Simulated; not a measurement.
# The crystal structure of SrLiH₃

SrLiH₃ in the tetragonal space group P4/mbm; a = 6.252 Å and c = 4.434 Å. Cell and atoms were relaxed with PBEsol.

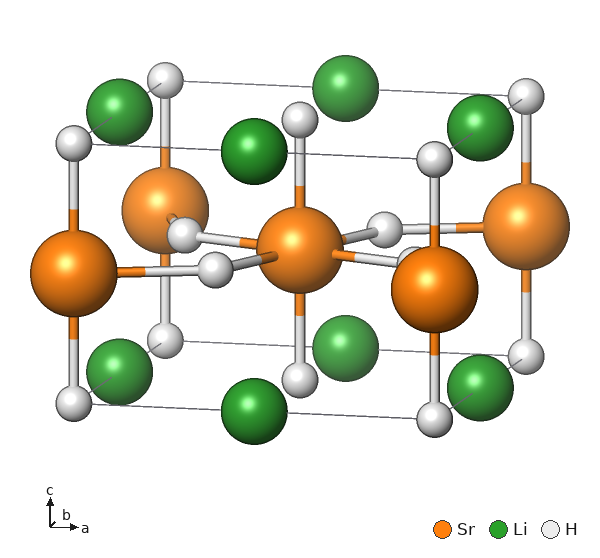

An atom on a face belongs half to this cell, one on an edge a quarter and one at a corner an eighth, since the neighbouring cells share it. That gives:

| element | place | drawn | share of each | atoms |
| --- | --- | --- | --- | --- |
| Sr | on an edge | 4 | 1/4 | 1 |
| Sr | inside | 1 | 1 | 1 |
| Li | on an edge | 8 | 1/4 | 2 |
| H | at a corner | 8 | 1/8 | 1 |
| H | on a face | 2 | 1/2 | 1 |
| H | inside | 4 | 1 | 4 |

So the cell holds 2 Sr, 2 Li and 6 H, which is two formula units of SrLiH₃.

Its volume is 173.34 Å³ and the atoms in it weigh 195.17 u, so the density is 195.17 × 1.6605 / 173.34 = 1.87 g/cm³.

This arrangement was built for the calculation; it isn't taken from a measured crystal.

Run time: 3.3 s on 8 threads of Arm Neoverse V2, shared host (cell relaxation, PBEsol, SrLiH3, 10 atoms, k-mesh 4×4×6, cutoff 420 eV).
